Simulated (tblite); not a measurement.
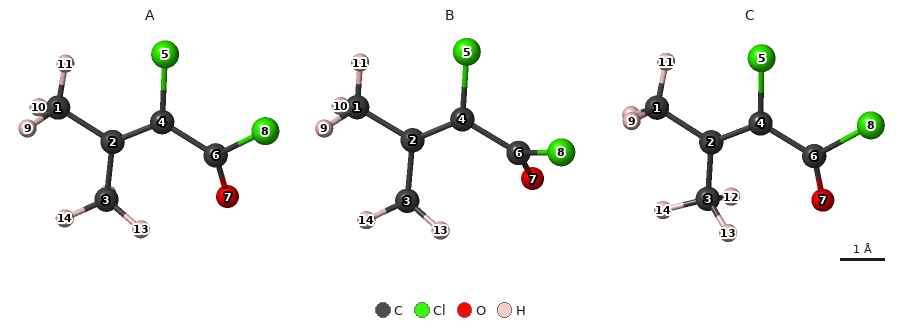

3 geometries from one relaxation of C$_{5}$H$_{6}$Cl$_{2}$O, in shuffled order. A ball-and-stick model, seen at a tilt.

Level of theory: GFN2-xTB geometry optimisation, gas phase in tblite 0.8.0. 

Question: Put them in the order of the run, from the start to the converged end.

Answer: B, A, C. They are steps 0, 35, 95, at +28.3 kJ/mol, +2.36 kJ/mol relative to the last. Over 95 geometry steps the energy falls by 28.3 kJ/mol. Cl8 moves most after the best rigid fit: 0.82 Å. By element the largest moves are Cl 0.82 Å, O 0.72 Å, H 0.71 Å, C 0.16 Å. Near-neighbour distances that change, for instance: Cl5–Cl8 3.273 → 2.970 Å, C4–C6 1.514 → 1.455 Å, C6–O7 1.227 → 1.195 Å, C2–C3 1.517 → 1.490 Å. Among the angles between lasting bonds that change: C4–C6–O7 119.6° → 126.8°, H13–C3–H14 105.6° → 109.8°, O7–C6–Cl8 123.0° → 118.9°. Among other motions, groups turn about C4–C6 by about 40°, C2–C3 by about 30°, C1–C2 by about 25°.
